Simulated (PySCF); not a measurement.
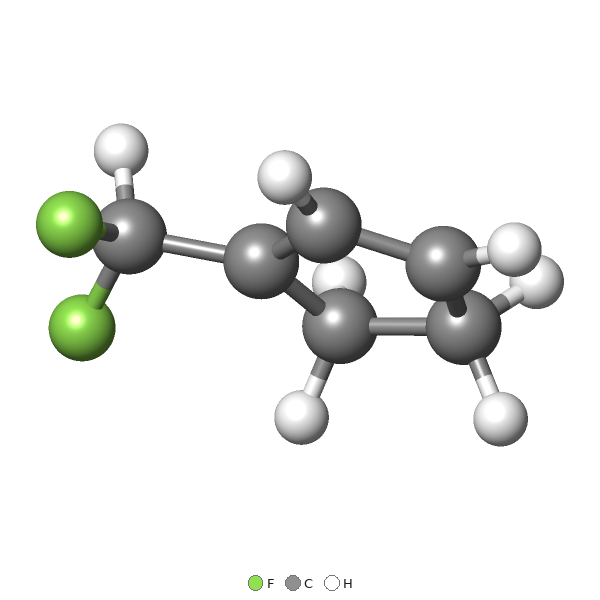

The picture comes from a calculation with PySCF.

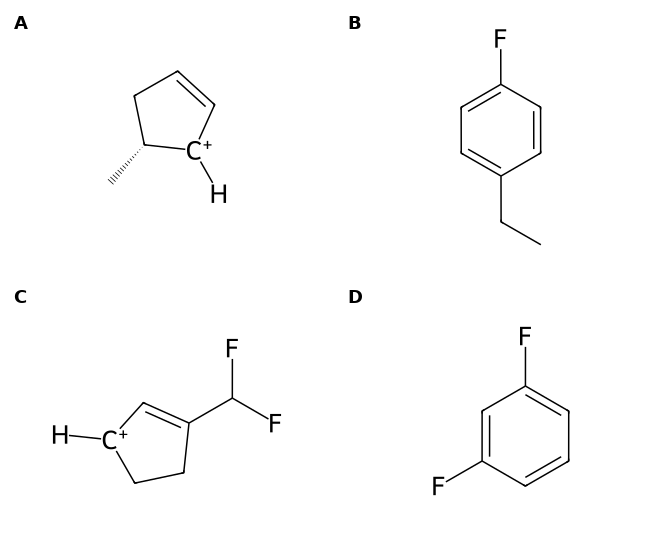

The first picture shows one of the molecules drawn in the second. Which?

C, `FC(F)C1=C[CH+]CC1`.

Timing: 4 timed runs behind this (inputs of 12 to 18 atoms) took 29 to 69 s of wall time each, on one thread (processor not recorded).
